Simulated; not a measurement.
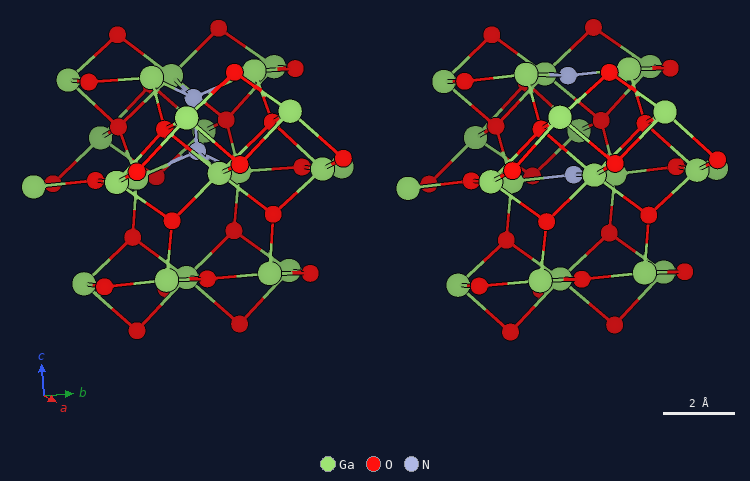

Two geometries of a defect cell of composition Ga$_{48}$O$_{70}$N$_{2}$, drawn at one scale. One is the start of a relaxation, the other its converged end. Style: ball-and-stick. Shown: the atoms within 5.0 Å of the atom that moves most (axes of the cell of the calculation (origin shifted)), slightly off an axis.

All numbers below come from DFT, PBEsol, PAW, plane waves. Set-up: plane-wave cutoff 420 eV; k-point mesh 1 × 1 × 1; mesh shifted by (0.25, 0.25, 0.25); collinear spin; atoms relaxed in a fixed cell; force threshold 0.03 eV/Å; at most 80 steps.

### Which geometry has the lower energy?

The left one is the relaxed one. Over 6 accepted moves (8 points after the start) the energy falls by 3.418 eV per cell of the calculation. Largest force component: 1.5 eV/Å at the start, 0.023 eV/Å at the end. The line search rejected the trial step at point 4 of the run. 1 step only repeated the SCF at the same geometry. The largest move is that of an N atom, 0.66 Å along +c. Largest moves by element: N 0.66 Å, O 0.14 Å, Ga 0.11 Å. The lattice vectors keep their values. Among the contacts that change: N–N 2.801 → 1.518 Å, Ga–N 1.806 → 1.944 Å, Ga–N 1.906 → 2.032 Å, Ga–N 1.850 → 1.945 Å. New bonds form: N–N (2.80 → 1.52 Å). Bond angles that change, for instance: O–Ga–N 170.6° → 155.0°, O–Ga–N 170.3° → 154.9°, O–Ga–N 106.1° → 121.2°. The program noted that the starting moments weren't kept. The run took 36 s on 1 × NVIDIA H100 80GB HBM3 with 4 threads of AMD EPYC 7R13 Processor, peak memory 1.8 GiB.
